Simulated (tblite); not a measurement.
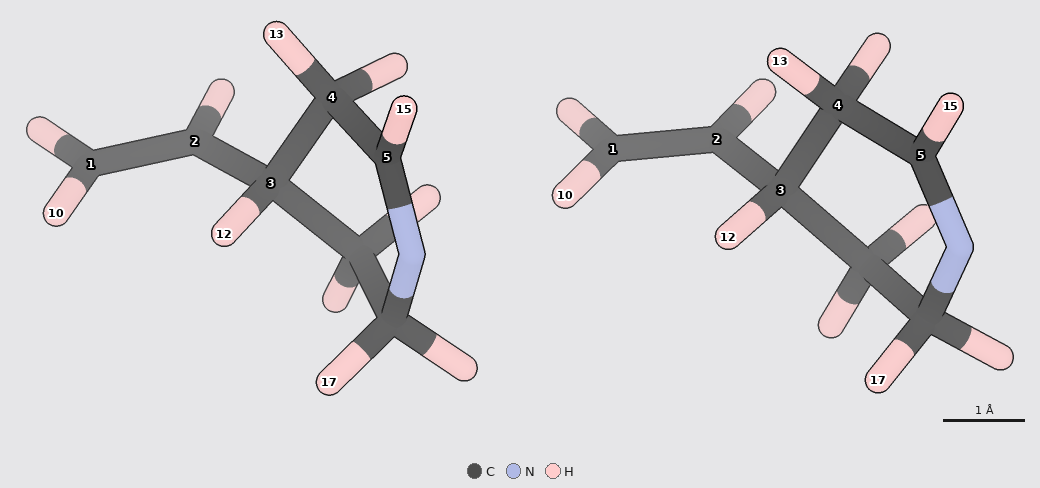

Two geometries of C₇H₁₁N, drawn at one scale. One is the start of a relaxation, the other its converged end. A stick model, seen at a tilt.

These are results of GFN2-xTB geometry optimisation, gas phase (tblite), not measurements. 

> Which of the two is the end point?

The right one is the relaxed one. The atom that moves furthest after the best rigid fit is an H atom (0.56 Å). Largest moves by element: H 0.56 Å, N 0.37 Å, C 0.30 Å. Among the contacts that change: C–H 1.130 → 1.096 Å, C–H 1.103 → 1.077 Å, C–C 1.508 → 1.533 Å, C–C 1.340 → 1.319 Å. Among the angles between lasting bonds that change: N–C–H 124.6° → 116.3°, H–C–H 114.4° → 107.2°, C–C–H 121.7° → 115.0°. Groups turn about C–C by about 25°, C–C by about 25°. After 63 geometry steps the energy has fallen by 15.3 kcal/mol.

Timing: the GFN2-xTB geometry optimisation behind this (19 atoms in its input) took 0.32 s (wall time) on one thread of Intel Xeon Platinum 8488C, with a peak memory of 0.18 GiB. The host was shared with other jobs, which can slow a run.
